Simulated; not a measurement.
# BNH2O (SMILES BN=O): methods side by side

BNH2O: 5 atoms, total charge 0, spin state singlet. SMILES: `BN=O`. The coordinates come from a GFN2-xTB relaxation.

```xyz
5

B    -0.3033    0.3847   -0.2065
N     0.4352   -0.5521    0.2969
O     1.1137   -1.4154    0.7602
H    -1.1589    0.0919   -0.9415
H    -0.0867    1.4908    0.0908
```

Each level gives the energy change with the B1–N2 bond stretched from 1.295 to 3.237 Å (eV). The values are calculated.

| level | kind | program | value (eV) | less FCI/STO-3G | CPU time (all runs) |
| --- | --- | --- | --- | --- | --- |
| SVWN5/STO-3G (restricted) | LDA | unnamed code | 6.54 | +3.39 | 8.1 s |
| revPBE/STO-3G (restricted) | GGA | unnamed code | 5.43 | +2.28 | 15 s |
| r2SCAN/STO-3G (restricted) | meta-GGA | unnamed code | 5.91 | +2.76 | 41 s |
| PBE0/STO-3G (restricted) | global hybrid | unnamed code | 6.54 | +3.39 | 12 s |
| wB97X/STO-3G (restricted) | range-separated hybrid | unnamed code | 7.10 | +3.95 | 42 s |
| B2PLYP/STO-3G (restricted) | double hybrid | unnamed code | 4.93 | +1.78 | 16 s |
| MP2/STO-3G (restricted) | perturbation theory | unnamed code | 4.21 | +1.06 | 0.41 s |
| CCSD(T)/STO-3G (restricted) | coupled cluster or CI | unnamed code | 2.44 | -0.71 | 0.5 s |
| FCI/STO-3G | exact in the basis | unnamed code | 3.15 | 0.00 | 3.5 min |

FCI/STO-3G is exact within its basis and frozen core, so for wave-function methods in that basis the difference is their error; functionals converge differently with the basis, so for them it is only a difference. The first shape isn't each level's own minimum. The values span 2.44 to 7.10 eV. All rows use very small basis sets, so none should be taken for the real molecule's value. Times are those of the runs behind each value, whatever else they computed, on shared processors: orders of magnitude only.

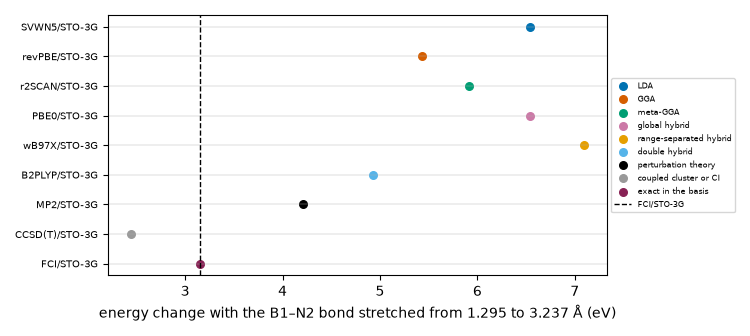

The values of the table, level by level.

Hardware used for the timed runs behind this: one thread of Arm Neoverse V1. The hosts were shared, and the program was a development build.
